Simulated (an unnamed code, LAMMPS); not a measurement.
# Ionic liquid MMIM+ FSI- with water at 450 K (134 atoms): a short ab initio trajectory, part 3 of 3

How do the atoms of ionic liquid MMIM+ FSI- with water at 450 K (134 atoms) move, and what local order do they keep?

unnamed code; Kohn-Sham DFT, PBEsol, PAW (set soft_2), plane waves.

The cell: 25 C, 15 N, 51 H, 10 S, 23 O and 10 F. The network of contacts between molecules at the start is that of the classical potential that made the cell. The functional has no dispersion term. The density was typed from a rule of thumb and may lie off the real one at this temperature. Only the Γ point is sampled, in a cell whose shortest periodic width is 12 Å.

So far, density (g/cm³): step 5 (structure statistics late in the run) 1.47.

### 6. Single point at the last frame

The last frame is solved once more, with the analyses that the dynamics left out.

File input.yaml:

```yaml
crystal:
  lattice:
    - [11.75894, 0.0, 0.0]
    - [0.0, 11.75894, 0.0]
    - [0.0, 0.0, 11.75894]
  atoms:
    - { symbol: C, position: [0.21903, 0.67146, 0.85389] }
    - { symbol: "N", position: [0.31997, 0.71589, 0.7923] }
    - { symbol: C, position: [0.33184, 0.71384, 0.67771] }
    - { symbol: C, position: [0.42865, 0.76651, 0.64879] }
    - { symbol: "N", position: [0.4856, 0.79152, 0.75283] }
    - { symbol: C, position: [0.56384, 0.89052, 0.76345] }
    - { symbol: C, position: [0.41421, 0.76074, 0.83715] }
    - { symbol: H, position: [0.2409, 0.66278, 0.94688] }
    - { symbol: H, position: [0.20056, 0.57697, 0.82876] }
    - { symbol: H, position: [0.15346, 0.733, 0.83464] }
    - { symbol: H, position: [0.27003, 0.68684, 0.61594] }
    - { symbol: H, position: [0.4564, 0.77891, 0.56463] }
    - { symbol: H, position: [0.56412, 0.92484, 0.67132] }
    - { symbol: H, position: [0.65202, 0.86735, 0.77978] }
    - { symbol: H, position: [0.5367, 0.9634, 0.81265] }
    - { symbol: H, position: [0.42329, 0.77961, 0.92646] }
    - { symbol: C, position: [0.57301, 0.18726, 0.31198] }
    - { symbol: "N", position: [0.48557, 0.15565, 0.229] }
    - { symbol: C, position: [0.48158, 0.20565, 0.11903] }
    - { symbol: C, position: [0.38306, 0.16302, 0.07406] }
    - { symbol: "N", position: [0.31625, 0.12252, 0.16085] }
    - { symbol: C, position: [0.2008, 0.08444, 0.13862] }
    - { symbol: C, position: [0.38242, 0.12613, 0.25569] }
    - { symbol: H, position: [0.64087, 0.12357, 0.34027] }
    - { symbol: H, position: [0.53751, 0.22083, 0.38687] }
    - { symbol: H, position: [0.62346, 0.25429, 0.2673] }
    - { symbol: H, position: [0.54569, 0.24792, 0.0803] }
    - { symbol: H, position: [0.36141, 0.17039, 0.98258] }
    - { symbol: H, position: [0.16649, 0.13254, 0.06555] }
    - { symbol: H, position: [0.14729, 0.11787, 0.20304] }
    - { symbol: H, position: [0.1944, 0.99511, 0.1218] }
    - { symbol: H, position: [0.34716, 0.09239, 0.33614] }
    [... 96 atom lines left out ...]
    - { symbol: O, position: [0.61001, 0.0034, 0.01295] }
    - { symbol: H, position: [0.59706, 0.95875, 0.08558] }
    - { symbol: H, position: [0.6908, 0.98363, 0.00119] }
    - { symbol: O, position: [0.81046, 0.82149, 0.97153] }
    - { symbol: H, position: [0.86713, 0.76224, 0.9753] }
    - { symbol: H, position: [0.74921, 0.77472, 0.00567] }
kpoints:
  mp_grid: { grid: [1, 1, 1] }
hamiltonian:
  xc: pbesol
scf:
  occupations: { method: fixed }
output:
  forces: true
  stress: true
  populations: intrinsic
  dos:
    method: { smearing: { sigma: 0.15 } }
    de: 0.1
    projected: { site_lists: { C: [C], F: [F], H: [H], "N": ["N"], O: [O] } }
  eigenvalues: true
  write_density: true
  write_potential: true
  volumetric_format: npy
```

On the command line:

```bash
$ dft run input.yaml --threads 4 --pin off --max-ram 8192MiB --backend cpu --events-out ev --progress --plain --runs-dir out
```

Numbers of over 12 decimals in the logs are rounded to 6 here.

The log of the run:

```text
[...]
Crystal: 134 atoms, lattice volume = 1625.940 Å³
Basis set: ecut = 420 eV, 31799 PW (Γ), exchange–correlation on 160×160×160 points (8 copies of the dense FFT grid, shifted against one another)
Bands: 381, of which v1, the nominal top of the filled ones, is band 247 counted from 1 (246 counted from 0)
Symmetry: 1 space group operations
[...]
k-points: 1
[...]
SCF iter   1: F=—  HF=-42378.246863 eV  |F-HF|=—  |Δ(HF+E_count)|=         —  Δρ=9.08e-3  dr2=1.08e0  ethr=1.77e-3  ⟨swp⟩=5.0  Hψ=1461  notcnv=0  defer=131
[...]
SCF iter  11: F=-42377.973660 eV  HF=-42377.973660 eV  |F-HF|=3.42e-9  |Δ(HF+E_count)|=   8.38e-8  Δρ=1.29e-6  dr2=2.83e-8  ethr=2.02e-11  ⟨swp⟩=21.0  Hψ=3624  notcnv=0
SCF 1 converged in 11 iterations: F = -42377.973660 eV  dr2 = 2.83e-8
[...]
WARN: The input density's exchange-correlation potential varies sharply where the density is thin. Do not read a vacuum level from v_tot or v_xc, or from such a field of the output density. On a cell that repeats whose density bears no net charge and no dipole along the vacuum's axis use v_es (v_loc + v_h of the components); [...]
SCF converged after 11 iterations
Free energy (F): -42377.973660 eV
[...]
Internal energy: -42377.973660 eV  (E = F + TS)
E sigma→0 (E₀):  -42377.973660 eV
Fermi energy:    -0.099229 eV
[...]
--- Forces (eV/Å), atoms counted from 1 ---
  atom   1  C      1.43393383    -1.72217056     0.36958018
  atom   2  N     -0.20142208    -1.18435280     0.83980817
  atom   3  C     -0.48017482     0.15946155    -0.95714856
  atom   4  C      0.67486568    -0.45314830     2.29452820
  atom   5  N     -1.14137330     1.35193395    -0.40647802
  atom   6  C      0.37230238    -0.16816338    -3.33017952
  atom   7  C     -0.15304954     0.39265700    -0.38199584
  atom   8  H     -0.27187654     0.56310059    -0.79191824
  atom   9  H      0.12760077     1.97943795    -0.01574870
  atom  10  H     -0.83951281    -0.04261417     0.20323329
  atom  11  H     -0.53497371    -0.42336557     0.09166847
  atom  12  H      1.03150674     0.51747773    -1.07118193
  atom  13  H      0.21681461    -0.40222311     1.29393309
  atom  14  H      0.08396381    -0.28238784     0.50525773
[...]
atom 133  H      1.02782332    -0.23535776    -0.27112080
  atom 134  H     -0.48306278     0.68458067    -0.22184840
  max |Σ_I F_I| component: 9.88e-5 eV/Å
--- Stress (GPa, compression-positive) ---
        0.024326       0.414667      -0.515543
        0.414667       0.196349       0.610484
       -0.515543       0.610484      -0.514419
  P = ⅓ Tr σ = -0.0979 GPa (-0.979 kbar)
--- Band table (eV) ---
[...]
--- intrinsic populations: 134 sites ---
  site symbol       q [e]
     0      C      4.4202
     1      N      4.9915
     2      C      4.1244
[...]
133      H      0.6117
  spilling = 0.000000 (of n_electrons = 494.000000)
```

The job ended after 22 s (4 threads of Arm Neoverse V2, shared host; peak memory 2.1 GiB).

The program notes that the exchange-correlation potential is rough where the density is thin.

Numbers from this run:

```yaml
free_energy: -42377.9737 eV
free_energy_per_atom: -316.2535 eV/atom
scf_cycles: 11
pressure: -0.09791 GPa
r_m_s_force_component: 1.094 eV/Å
longest_force: 6.056 eV/Å
fermi_energy: -0.09923 eV
spacing_of_highest_filled_and_lowest_empty_level: 3.78 eV
```

Neighbours are counted within 1.34 Å (H-C), 1.21 Å (H-O), 1.82 Å (C-C), 1.79 Å (C-N), 1.88 Å (O-S), 2.08 Å (N-S), 1.98 Å (F-S), the cutoffs taken from the dynamics.

Length of the force by element and coordination:

```tsv
element	coordination	atoms	mean length of the force (eV/Å)	spread	least	most
C	all	25	2.2	1.10	0.544	5.10
C	3	15	2.15	1.25	0.544	5.10
C	4	10	2.28	0.813	0.834	3.66
F	all	10	0.985	0.461	0.341	1.81
H	all	51	0.977	0.579	0.108	3.26
N	all	15	1.86	0.683	0.987	3.23
N	2	5	1.16	0.133	0.987	1.28
N	3	10	2.21	0.569	1.47	3.23
O	all	23	1.64	0.803	0.465	3.72
O	1	20	1.69	0.837	0.465	3.72
O	2	3	1.29	0.366	0.827	1.72
S	all	10	2.97	1.71	1.19	6.06
```

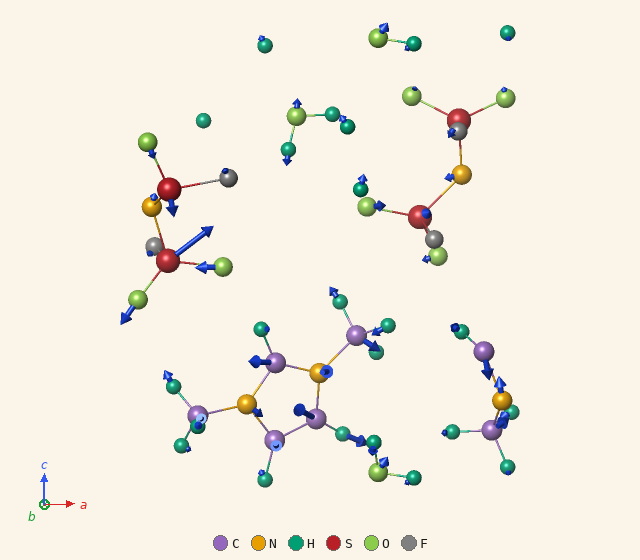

Forces as arrows; the longest in the cell is 6.06 eV/Å. Drawn is a stretch of 10 Å of the 12 Å that the cell measures along a and a slice 4 Å thick, seen along the normal of the ac plane. Bonds to atoms that aren't drawn are left out.

Intrinsic-atomic-orbital charges by element and coordination:

```tsv
element	coordination	atoms	mean charge (e)	spread	least	most
C	all	25	-0.221	0.185	-0.465	0.0342
C	3	15	-0.076	0.066	-0.142	0.0342
C	4	10	-0.438	0.0167	-0.465	-0.406
F	all	10	-0.497	0.0234	-0.527	-0.449
H	all	51	0.24	0.0573	0.181	0.415
N	all	15	-0.357	0.512	-1.12	0.0237
N	2	5	-1.08	0.0303	-1.12	-1.03
N	3	10	0.0041	0.016	-0.029	0.0237
O	all	23	-0.861	0.0296	-0.916	-0.800
O	1	20	-0.869	0.0236	-0.916	-0.837
O	2	3	-0.811	0.0116	-0.827	-0.800
S	all	10	2.34	0.0474	2.26	2.41
```

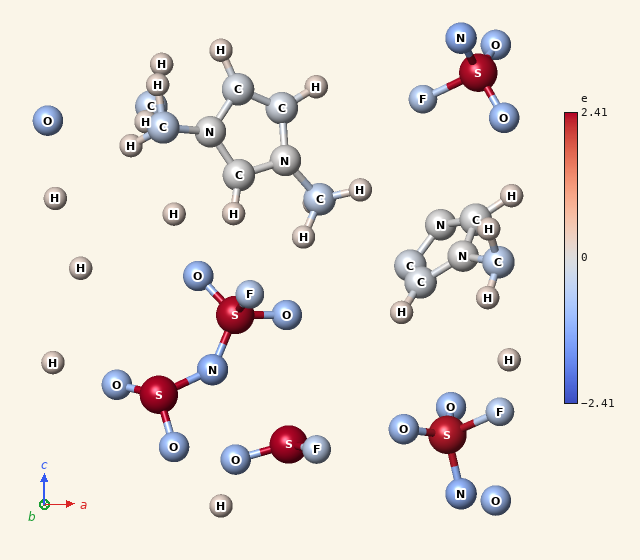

Atoms coloured by intrinsic-atomic-orbital charge. Drawn is a slice 4 Å thick, seen along the normal of the ac plane. Bonds to atoms that aren't drawn are left out.

Density of states as counts of states in windows of 1 eV (from the Fermi level), total and the larger projections:

```tsv
from (eV)	to (eV)	total	O p	C p	F p	N p	H s
-10	-9	21.7	0.6	5.4	3.2	3.5	2.3
-9	-8	14.8	1.1	1.6	4.5	1.3	0.9
-8	-7	18.2	3.5	4.2	1.5	2.0	2.8
-7	-6	40.2	9.9	7.4	4.5	6.3	2.7
-6	-5	54.1	8.4	16.6	7.1	7.7	8.3
-5	-4	45.0	9.0	9.3	16.6	2.5	4.4
-4	-3	52.7	16.5	13.1	9.1	3.8	6.5
-3	-2	35.5	23.4	1.7	3.2	3.7	0.7
-2	-1	41.1	24.6	4.3	2.9	6.6	1.5
-1	0	29.7	12.0	7.0	0.8	8.6	0.1
0	1	1.5	0.6	0.5	0.0	0.2	0.0
1	3	0.0	0.0	0.0	0.0	0.0	0.0
3	4	4.6	0.0	2.4	0.0	1.5	0.3
4	5	13.1	0.5	6.1	0.4	2.3	0.9
```

With fixed occupations the program's Fermi level is the highest filled level; weight inside the gap is the broadening of levels at its edges.

Between -26 and -10 eV lie 137 more states.

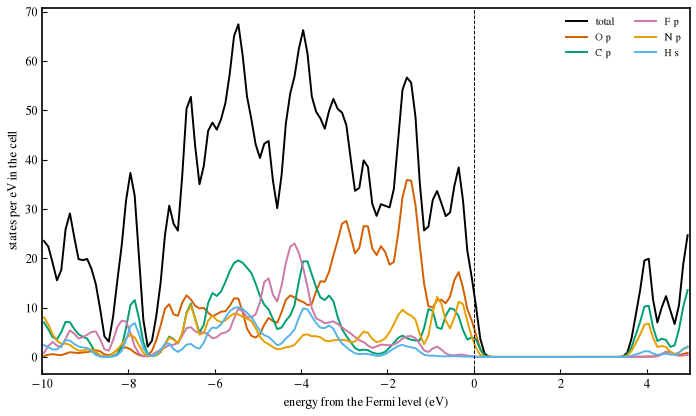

Total and projected density of states, with the broadening of the input.

Not all projections were asked for or kept, so they needn't add up to the total.

The levels nearest the highest filled one (over half full), pooled over k-points and spins:

```tsv
level less the highest filled one (eV)	occupation
-0.35	2
-0.325	2
-0.295	2
-0.240	2
-0.0887	2
0	2
3.78	0
3.96	0
4.01	0
4.07	0
4.38	0
4.50	0
```

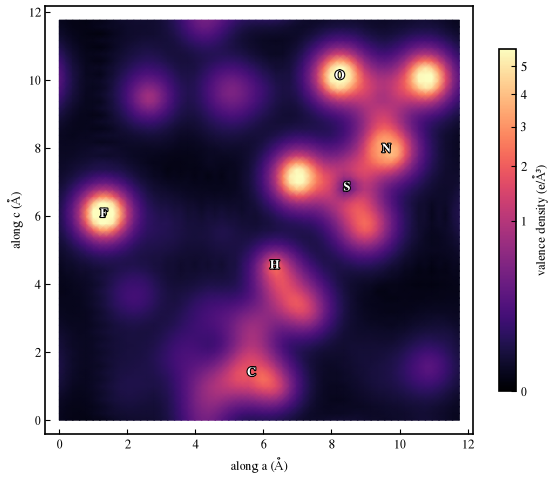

Valence density in the ac plane at fractional y = 0.221, with atoms of C and H and F and N and O and S within 0.2 Å of it. It is the smooth field of the valence electrons, not physical close to the nuclei. The colour scale is stretched toward low values.

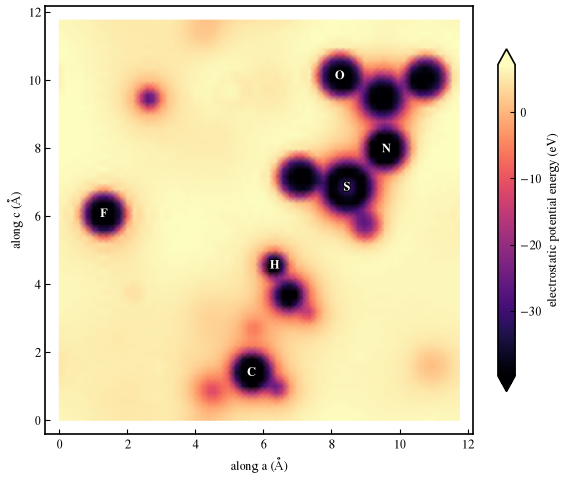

Electrostatic potential energy in the ac plane at fractional y = 0.221, with atoms of C and H and F and N and O and S within 0.2 Å of it. With pseudopotentials it is smooth inside the atoms' cores, unlike the true potential.

Mean intrinsic-atomic-orbital charges: C -0.22, F -0.50, H +0.24, N -0.36, O -0.86, S +2.34 e. The largest share in the top eV of filled states is O p (41 % of the projected weight), and in the lowest eV of empty states C p (52 % of the projected weight).

A closer look about S100, which bears the longest force: 11 atoms, nearest first, numbered in the order of the input, with positions taken from that point.

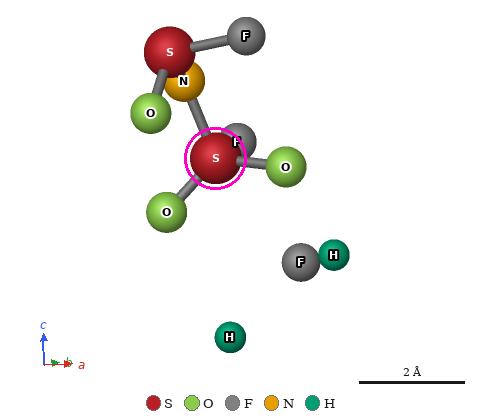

The atoms of the table, within 3.4 Å (arrows a, b, c point along x, y, z); some may hide others; the central atom is ringed.

```tsv
atom	x	y	z	distance (Å)	bonds	intrinsic-atomic-orbital charge (e)	Fx	Fy	Fz (eV/Å)
S100	0.00	0.00	0.00	0.00	4	2.34	4.84	0.65	3.58
O101	-0.84	-0.46	-1.01	1.39	1	-0.85	-1.68	-0.59	-2.32
O102	1.48	-0.03	-0.17	1.49	1	-0.87	-2.60	-0.34	-0.03
F103	-0.25	1.53	0.26	1.57	1	-0.47	-0.35	0.34	-0.60
N99	-0.46	-0.37	1.50	1.61	2	-1.06	0.16	-0.41	0.91
S104	-0.09	-1.79	2.08	2.75	4	2.28	0.40	0.07	-2.30
O106	-0.07	-2.74	0.95	2.91	1	-0.90	-0.61	-0.31	1.73
H32	2.51	-0.16	-1.86	3.13	1	0.24	0.50	0.37	-0.03
F125	0.62	2.42	-2.08	3.25	1	-0.49	-0.71	-1.25	0.69
F107	1.51	-1.77	2.38	3.33	1	-0.51	-0.22	0.46	0.53
H30	0.16	0.14	-3.42	3.43	1	0.23	-0.81	-0.23	1.48
```

The column of bonds counts only the pairs H-C within 1.34 Å, H-O within 1.21 Å, C-C within 1.82 Å, C-N within 1.79 Å, O-S within 1.88 Å, N-S within 2.08 Å, F-S within 1.98 Å; other neighbours, such as metal atoms beside each other in a compound, aren't counted, and periodic images can show an atom twice.

### 7. Summary of results

| Quantity | Value |
| --- | --- |
| mean temperature, second half | 488.3 K |
| temperature swing, second half | 20.71 K |
| slope of the conserved energy against time, by least squares | -0.1854 meV/atom/ps |
| free energy per atom | -316.2535 eV/atom |
| pressure | -0.09791 GPa |
| r.m.s. force component | 1.094 eV/Å |
| gap (highest filled to lowest empty level) | 3.78 eV |
| wall time of the 3 DFT runs | 32 min |

What this shows: Over the second half of 140 fs the temperature averages 488 K with swings of 21 K r.m.s. The conserved energy stays within 0.089 meV/atom, peak to peak. The run spans 0.14 ps, too short for its means to be equilibrium values. By these cutoffs 60 % of C atoms have 3, all F atoms have 1, all H atoms have 1 and 67 % of N atoms have 3 bonded neighbours. Filled and empty levels are parted by 3.78 eV (at Γ alone); a semilocal functional tends to put such gaps too low. In a disordered cell it changes from sample to sample and from frame to frame.

What to keep in mind: The network of contacts between molecules at the start is that of the classical potential that made the cell; DFT moved the atoms only locally, and no bond changed. The pressure of a single frame lacks the kinetic term, about 0.56 GPa here.

[Logs are printed without paths, hosts, clocks, repeated set-up lines and the standing remarks that a program may print on its own settings, such as how far it seeks lower states.]

[Hosts, paths, dates, database ids (printed as entryN), source tags and the programs' standing remarks are cut or masked in the printed files.]
